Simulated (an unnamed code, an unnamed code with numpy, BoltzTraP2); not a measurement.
## CdSiN2 (invented, alpha-NaFeO2 type): Seebeck coefficient, 300 K against p-type doping, fitted and tested on a withheld row

System: CdSiN2 (invented, alpha-NaFeO2 type), 1 Cd, 1 Si and 2 N in the cell, space group R-3m. Cell as run: a = 5.792, b = 5.792, c = 5.792 Å, angles 29.2, 29.2, 29.2°, 4 atoms. From the study “CdSiN2 (invented, alpha-NaFeO2 type): band edges, effective masses and transport”.

Method: DFT PBE, scalar-relativistic, plane waves, PAW (unnamed code). Settings shared by all rows: cutoff 420 eV. Semilocal functionals usually give gaps that are too small, and light masses that are too light along with them. Spin–orbit coupling is left out, which can shift and split bands of the heavier elements. The structure was built on a prototype and is not known to exist; its stability against other structures was not tested.

Boltzmann transport in rigid bands with a constant relaxation time, without phonon drag. Mean of the diagonal.

The table, with one value held back:

```
p-type doping (cm⁻³)  Seebeck coefficient, 300 K (μV/K)
            1.000e17                              815.6
            1.000e18                              617.3
            3.000e18                              522.8
            1.000e19                              419.6
            3.000e19                                  ?
            1.000e20                              228.5
            3.000e20                              147.9
            1.000e21                               79.9
```

Q: Choose a law, fit it, and give the withheld Seebeck coefficient, 300 K (p-type doping = 3.000e19 cm⁻³).

**Law.** For a non-degenerate semiconductor the Seebeck coefficient moves by (k/e) ln 10 = 198 μV/K for each decade of carriers, a straight line in log10 n. Only rows with |S| over 200 μV/K (a picked bound, near the onset of degeneracy) and past any maximum of |S| are used. In symbols, S = c0 + c1 log10 n, with Seebeck coefficient, 300 K in μV/K.

**Fit.** Least squares on 5 rows: the means are 18.4954 for log10 n and 520.76 for the value; the sums about the means are Sxx = 5.00042 and Sxy = -979.547. So c1 = Sxy/Sxx = -195.893 and c0 = 520.76 − c1 × 18.4954 = 4143.88.

| p-type doping (cm⁻³) | log10 n | computed | fit | computed − fit |
| --- | --- | --- | --- | --- |
| 1.000e17 | 17 | 815.6 | 813.70 | 1.90 |
| 1.000e18 | 18 | 617.3 | 617.81 | -0.51 |
| 3.000e18 | 18.477 | 522.8 | 524.37 | -1.57 |
| 1.000e19 | 19 | 419.6 | 421.91 | -2.31 |
| 1.000e20 | 20 | 228.5 | 226.02 | 2.48 |

The slope is -196 μV/K a decade, 99 % of the non-degenerate 198.

**Prediction.** At p-type doping = 3.000e19 cm⁻³, log10 n = 19.477, so the law predicts 328.47 μV/K. The computed value is 326.6 μV/K, 1.87 below the prediction (0.6 % of it). The row lies between fitted rows, so this is an interpolation. The miss is about equal to the rms residual of the fit, 1.89.

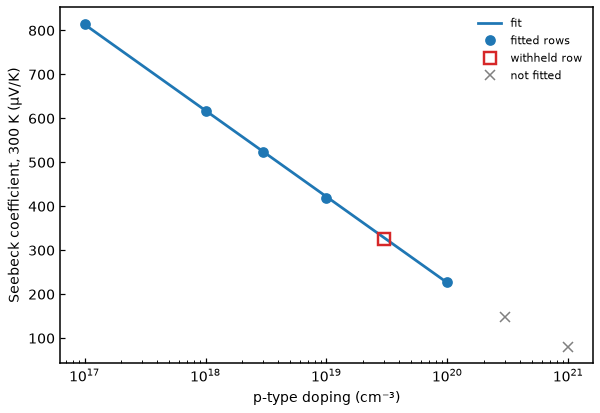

The rows, the fitted law and the withheld row.

Wall times in the study that this comes from, which may hold more runs than are used here (unnamed code, PBE, CdSiN2, 4 atoms, cutoff 420 eV), all on 2 threads of Arm Neoverse V2, shared host:

| run | k-mesh | dense mesh | runs | wall time |
| --- | --- | --- | --- | --- |
| SCF | 9×9×9 | – | 1 | 1.7 s |
| cell relaxation | 9×9×9 | – | 1 | 21 s |
| cell relaxation | 12×12×12 | – | 2 | 12 to 14 s each |
| SCF, dense-mesh levels and bands, from a saved state | 12×12×12 | 18×18×18 | 1 | 15 s |
| SCF and states at listed k-points, from a saved state | 12×12×12 | – | 3 | 5.6 to 8.1 s each |

[Launcher and loader lines and one remark on files are left out of these logs.]

[Logs are printed without paths, hosts, clocks, repeated set-up lines and the standing remarks that a program may print on its own settings, such as how far it seeks lower states.]

[Hosts, paths, dates, database ids (printed as entryN), source tags and the programs' standing remarks are cut or masked in the printed files.]
